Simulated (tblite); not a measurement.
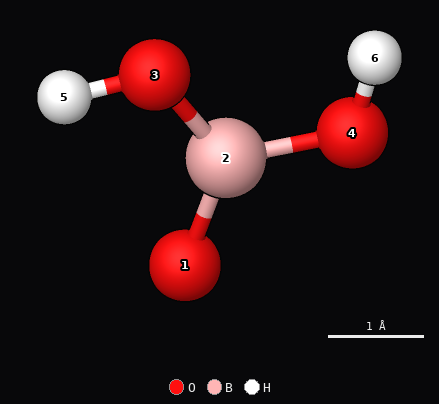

Figure 1. The structure as given in the input (ball-and-stick view, seen at a tilt; atoms are numbered from 1 in the order of the input).

# Geometry relaxation of BH2O3

System: BH2O3, multiplicity 2, SMILES [O]B(O)O.
Method: GFN2-xTB geometry optimisation, gas phase (tblite 0.8.0).

### Output
```
step      E/eV     max force
  0    -393.34661    1.586
  1    -393.40340    0.613
  2    -393.41728    0.608
  3    -393.44758    0.663
  4    -393.48060    0.541
  5    -393.48800    0.356
  6    -393.49235    0.293
  7    -393.49877    0.360
  8    -393.50581    0.332
  9    -393.51021    0.227
 10    -393.51226    0.165
 11    -393.51359    0.145
 12    -393.51459    0.168
 13    -393.51563    0.139
 14    -393.51626    0.078
 15    -393.51670    0.077
 16    -393.51716    0.078
 17    -393.51767    0.097
 18    -393.51804    0.072
 19    -393.51816    0.023
 20    -393.51817    0.004
```

### Trajectory as extended XYZ (Å, eV, eV/Å), 21 frames, from step=0 to step=20
```
6
Properties=species:S:1:pos:R:3:forces:R:3 step=0 energy=-393.34661
O    -1.1347   -0.8577    0.0117    0.8910   1.1200  -0.0350
B     0.0433   -0.2032   -0.0690   -0.9360  -1.2740   0.1310
O     0.2518    1.1327    0.1262   -1.1200   0.5550   0.1620
O     1.1436   -0.9656   -0.3147   -0.2560  -0.3320  -0.0820
H    -0.5670    1.6400    0.3076    0.7840  -0.4410  -0.1570
H     1.9337   -0.4474   -0.3294    0.6370   0.3730  -0.0190
6
Properties=species:S:1:pos:R:3:forces:R:3 step=1 energy=-393.40340
O    -1.1219   -0.8417    0.0112   -0.1410   0.5940   0.0510
B     0.0299   -0.2214   -0.0671    0.0120  -0.3340   0.0980
O     0.2358    1.1406    0.1285    0.0650  -0.5560  -0.1460
O     1.1400   -0.9703   -0.3158    0.4570   0.1140  -0.0850
H    -0.5558    1.6337    0.3054   -0.3610   0.2030   0.0850
H     1.9428   -0.4421   -0.3296   -0.0310  -0.0210  -0.0030
6
Properties=species:S:1:pos:R:3:forces:R:3 step=2 energy=-393.41728
O    -1.1219   -0.8306    0.0118   -0.4530   0.3980   0.0780
B     0.0279   -0.2291   -0.0654    0.3610  -0.2130   0.0330
O     0.2341    1.1340    0.1268   -0.1410  -0.3060  -0.0680
O     1.1459   -0.9695   -0.3172    0.2430   0.0080  -0.0620
H    -0.5592    1.6356    0.3062   -0.1240   0.0250   0.0250
H     1.9439   -0.4415   -0.3297    0.1150   0.0890  -0.0060
6
Properties=species:S:1:pos:R:3:forces:R:3 step=3 energy=-393.44758
O    -1.1340   -0.7982    0.0152   -0.6230   0.2000   0.1040
B     0.0341   -0.2511   -0.0615    0.5590  -0.1110  -0.0800
O     0.2237    1.1159    0.1226   -0.3220   0.1210   0.0620
O     1.1617   -0.9690   -0.3215   -0.0310  -0.1420  -0.0110
H    -0.5657    1.6378    0.3078    0.1460  -0.2580  -0.0590
H     1.9510   -0.4366   -0.3301    0.2710   0.1900  -0.0160
6
Properties=species:S:1:pos:R:3:forces:R:3 step=4 energy=-393.48060
O    -1.1628   -0.7390    0.0228   -0.1820   0.1490   0.0920
B     0.0513   -0.2910   -0.0567    0.2060   0.0300  -0.1710
O     0.2014    1.0891    0.1170   -0.2880   0.3940   0.1540
O     1.1878   -0.9708   -0.3287   -0.1970  -0.2520   0.0560
H    -0.5747    1.6362    0.3093    0.2180  -0.4830  -0.1090
H     1.9676   -0.4255   -0.3311    0.2440   0.1630  -0.0210
6
Properties=species:S:1:pos:R:3:forces:R:3 step=5 energy=-393.48800
O    -1.1719   -0.7161    0.0264    0.0080   0.1240   0.0720
B     0.0569   -0.3038   -0.0573    0.0520   0.1410  -0.1590
O     0.1920    1.0839    0.1168   -0.0070   0.1940   0.0910
O     1.1953   -0.9743   -0.3303   -0.0740  -0.1260   0.0720
H    -0.5767    1.6298    0.3087   -0.0230  -0.3510  -0.0550
H     1.9751   -0.4206   -0.3318    0.0450   0.0170  -0.0210
6
Properties=species:S:1:pos:R:3:forces:R:3 step=6 energy=-393.49235
O    -1.1732   -0.7084    0.0286    0.0620   0.1260   0.0530
B     0.0586   -0.3035   -0.0606    0.0160   0.1420  -0.1150
O     0.1907    1.0858    0.1183    0.1960   0.0010   0.0210
O     1.1960   -0.9773   -0.3293    0.0210   0.0020   0.0650
H    -0.5785    1.6219    0.3077   -0.2220  -0.1910  -0.0020
H     1.9771   -0.4195   -0.3323   -0.0720  -0.0800  -0.0210
6
Properties=species:S:1:pos:R:3:forces:R:3 step=7 energy=-393.49877
O    -1.1747   -0.6950    0.0330    0.1860   0.1460   0.0070
B     0.0626   -0.2999   -0.0680   -0.0910   0.0920  -0.0110
O     0.1930    1.0894    0.1212    0.3170  -0.1540  -0.0500
O     1.1968   -0.9817   -0.3262    0.1140   0.1360   0.0330
H    -0.5857    1.6057    0.3060   -0.3560  -0.0390   0.0400
H     1.9788   -0.4196   -0.3336   -0.1700  -0.1810  -0.0180
6
Properties=species:S:1:pos:R:3:forces:R:3 step=8 energy=-393.50581
O    -1.1742   -0.6757    0.0389    0.2480   0.1410  -0.0480
B     0.0674   -0.2934   -0.0780   -0.1160   0.0140   0.1160
O     0.1991    1.0941    0.1249    0.2520  -0.1880  -0.0890
O     1.1981   -0.9860   -0.3215    0.1070   0.2020  -0.0160
H    -0.5990    1.5819    0.3039   -0.3250   0.0440   0.0500
H     1.9793   -0.4221   -0.3357   -0.1660  -0.2130  -0.0130
6
Properties=species:S:1:pos:R:3:forces:R:3 step=9 energy=-393.51021
O    -1.1721   -0.6563    0.0431    0.1930   0.0920  -0.0750
B     0.0716   -0.2895   -0.0839   -0.0500  -0.0140   0.1820
O     0.2043    1.0967    0.1269    0.0540  -0.0940  -0.0750
O     1.1998   -0.9874   -0.3184    0.0210   0.1350  -0.0510
H    -0.6124    1.5615    0.3024   -0.1580   0.0360   0.0290
H     1.9795   -0.4261   -0.3376   -0.0610  -0.1550  -0.0110
6
Properties=species:S:1:pos:R:3:forces:R:3 step=10 energy=-393.51226
O    -1.1696   -0.6456    0.0438    0.0700   0.0310  -0.0610
B     0.0740   -0.2892   -0.0831    0.0390   0.0070   0.1600
O     0.2052    1.0967    0.1267   -0.0590   0.0090  -0.0410
O     1.2006   -0.9864   -0.3182   -0.0400   0.0250  -0.0550
H    -0.6194    1.5529    0.3020   -0.0480   0.0100   0.0110
H     1.9799   -0.4294   -0.3386    0.0380  -0.0820  -0.0120
6
Properties=species:S:1:pos:R:3:forces:R:3 step=11 energy=-393.51359
O    -1.1675   -0.6390    0.0428   -0.0360  -0.0180  -0.0340
B     0.0762   -0.2899   -0.0789    0.0840   0.0340   0.0990
O     0.2039    1.0961    0.1254   -0.1080   0.0960  -0.0030
O     1.2007   -0.9852   -0.3196   -0.0420  -0.0560  -0.0440
H    -0.6239    1.5496    0.3021    0.0160  -0.0160  -0.0030
H     1.9812   -0.4326   -0.3393    0.0870  -0.0390  -0.0150
6
Properties=species:S:1:pos:R:3:forces:R:3 step=12 energy=-393.51459
O    -1.1658   -0.6354    0.0411   -0.0830  -0.0400  -0.0090
B     0.0786   -0.2893   -0.0737    0.0860   0.0370   0.0330
O     0.2019    1.0971    0.1242   -0.1050   0.1290   0.0230
O     1.2003   -0.9849   -0.3215   -0.0300  -0.0820  -0.0230
H    -0.6274    1.5478    0.3024    0.0300  -0.0210  -0.0080
H     1.9830   -0.4363   -0.3401    0.1010  -0.0230  -0.0170
6
Properties=species:S:1:pos:R:3:forces:R:3 step=13 energy=-393.51563
O    -1.1640   -0.6321    0.0391   -0.0750  -0.0400   0.0160
B     0.0821   -0.2870   -0.0675    0.0460   0.0230  -0.0400
O     0.1994    1.1004    0.1233   -0.0740   0.1100   0.0410
O     1.1995   -0.9856   -0.3237   -0.0030  -0.0600   0.0070
H    -0.6324    1.5452    0.3027    0.0180  -0.0050  -0.0060
H     1.9861   -0.4420   -0.3414    0.0880  -0.0280  -0.0190
6
Properties=species:S:1:pos:R:3:forces:R:3 step=14 energy=-393.51626
O    -1.1629   -0.6306    0.0381   -0.0310  -0.0210   0.0260
B     0.0846   -0.2841   -0.0645    0.0030   0.0060  -0.0730
O     0.1977    1.1046    0.1235   -0.0360   0.0470   0.0380
O     1.1989   -0.9867   -0.3247    0.0130  -0.0120   0.0270
H    -0.6366    1.5427    0.3028   -0.0120   0.0230   0.0010
H     1.9890   -0.4471   -0.3427    0.0620  -0.0430  -0.0190
6
Properties=species:S:1:pos:R:3:forces:R:3 step=15 energy=-393.51670
O    -1.1624   -0.6296    0.0380    0.0190  -0.0010   0.0230
B     0.0862   -0.2817   -0.0642   -0.0310  -0.0020  -0.0700
O     0.1964    1.1083    0.1244   -0.0080  -0.0170   0.0240
O     1.1986   -0.9875   -0.3247    0.0220   0.0300   0.0320
H    -0.6401    1.5410    0.3029   -0.0350   0.0450   0.0080
H     1.9919   -0.4515   -0.3440    0.0340  -0.0550  -0.0170
6
Properties=species:S:1:pos:R:3:forces:R:3 step=16 energy=-393.51716
O    -1.1616   -0.6290    0.0385    0.0530   0.0150   0.0150
B     0.0872   -0.2794   -0.0654   -0.0450  -0.0040  -0.0500
O     0.1946    1.1117    0.1258    0.0110  -0.0710   0.0070
O     1.1987   -0.9880   -0.3239    0.0230   0.0590   0.0280
H    -0.6438    1.5402    0.3031   -0.0510   0.0580   0.0130
H     1.9956   -0.4567   -0.3455    0.0080  -0.0580  -0.0120
6
Properties=species:S:1:pos:R:3:forces:R:3 step=17 energy=-393.51767
O    -1.1607   -0.6280    0.0393    0.0690   0.0240   0.0030
B     0.0881   -0.2772   -0.0677   -0.0450   0.0010  -0.0170
O     0.1916    1.1145    0.1277    0.0200  -0.0950  -0.0090
O     1.1991   -0.9876   -0.3228    0.0190   0.0640   0.0160
H    -0.6483    1.5408    0.3035   -0.0490   0.0530   0.0130
H     2.0008   -0.4635   -0.3476   -0.0140  -0.0470  -0.0060
6
Properties=species:S:1:pos:R:3:forces:R:3 step=18 energy=-393.51804
O    -1.1594   -0.6276    0.0398    0.0430   0.0170  -0.0030
B     0.0884   -0.2759   -0.0694   -0.0180   0.0050   0.0050
O     0.1885    1.1155    0.1291    0.0150  -0.0690  -0.0130
O     1.1996   -0.9865   -0.3218    0.0090   0.0400   0.0030
H    -0.6517    1.5429    0.3041   -0.0290   0.0300   0.0080
H     2.0053   -0.4695   -0.3493   -0.0190  -0.0230   0.0000
6
Properties=species:S:1:pos:R:3:forces:R:3 step=19 energy=-393.51816
O    -1.1588   -0.6274    0.0398    0.0150   0.0050  -0.0020
B     0.0885   -0.2759   -0.0697   -0.0030   0.0060   0.0070
O     0.1869    1.1146    0.1294    0.0030  -0.0220  -0.0050
O     1.1999   -0.9855   -0.3216   -0.0010   0.0080  -0.0020
H    -0.6526    1.5446    0.3044   -0.0070   0.0070   0.0020
H     2.0069   -0.4716   -0.3498   -0.0070  -0.0030   0.0020
6
Properties=species:S:1:pos:R:3:forces:R:3 step=20 energy=-393.51817
O    -1.1586   -0.6276    0.0397    0.0000   0.0000   0.0000
B     0.0884   -0.2760   -0.0694    0.0040   0.0010   0.0010
O     0.1869    1.1141    0.1292   -0.0020  -0.0020   0.0000
O     1.1998   -0.9853   -0.3217    0.0000   0.0000  -0.0020
H    -0.6523    1.5451    0.3044    0.0000   0.0010   0.0000
H     2.0067   -0.4714   -0.3497   -0.0020   0.0000   0.0010
```

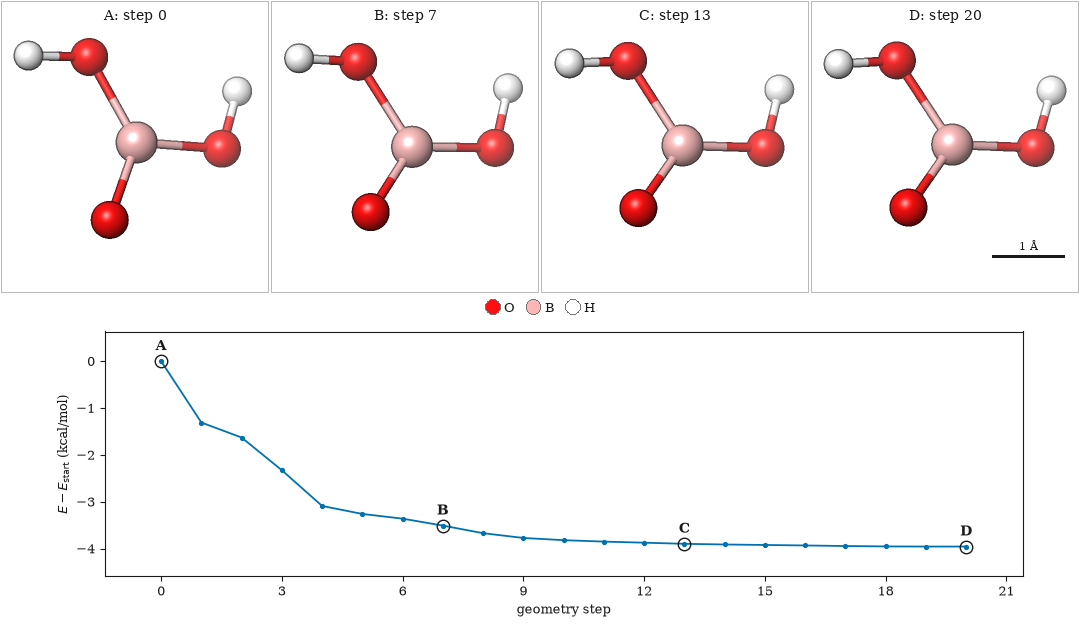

Figure 2. Frames of the relaxation (ball-and-stick view, seen at a tilt) above the curves, on which the letters mark them (steps are counted from 0).

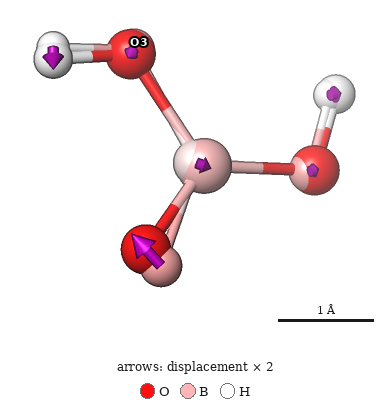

Figure 3. Start (faint) and end (solid) with the displacements as pink arrows, magnified 2 times (ball-and-stick view, seen at a tilt). The two geometries are laid on each other by the best rigid fit. Over 20 geometry steps the energy falls by 3.96 kcal/mol. The largest force component goes from 1.3 to 0.004 eV/Å. The atom that moves furthest after the best rigid fit is O1 (0.23 Å). By element the largest moves are O 0.23 Å, H 0.13 Å, B 0.09 Å. Among the contacts that change: O1–B2 1.350 → 1.300 Å, B2–O3 1.366 → 1.408 Å, O3–H5 0.980 → 0.960 Å, B2–O4 1.361 → 1.342 Å. Among the angles that change: O1–B2–O3 126.8° → 108.8°, O1–B2–O4 116.4° → 131.8°, B2–O4–H6 111.8° → 114.8°. (Atoms are counted from 1 in the order of the input.)

This output came from the following input.

### The input
```
{"job": {"kind": "relax", "xc": "GFN2-xTB", "basis": "xTB"}, "charge": 0, "multiplicity": 2}
O     -1.134700    -0.857700     0.011700
B      0.043300    -0.203200    -0.069000
O      0.251800     1.132700     0.126200
O      1.143600    -0.965600    -0.314700
H     -0.567000     1.640000     0.307600
H      1.933700    -0.447400    -0.329400
```

The first line tells a small driver script what to run in tblite; the rest is the geometry in Å.

Launch command:
```bash
OMP_NUM_THREADS=1 python <driver script> task.json out
```

### Results in brief

```json
{"quantity": "outcome", "value": "converged"}
{"quantity": "total energy", "value": "−393.5182 eV"}
{"quantity": "hardware", "value": "1 CPU thread, shared host"}
{"quantity": "peak memory", "value": "0.43 GiB"}
```

Cost: the GFN2-xTB geometry optimisation behind this (6 atoms in its input) needed 0.09 s on one thread of Arm Neoverse N1. The machine was shared with other jobs, which can slow a run.
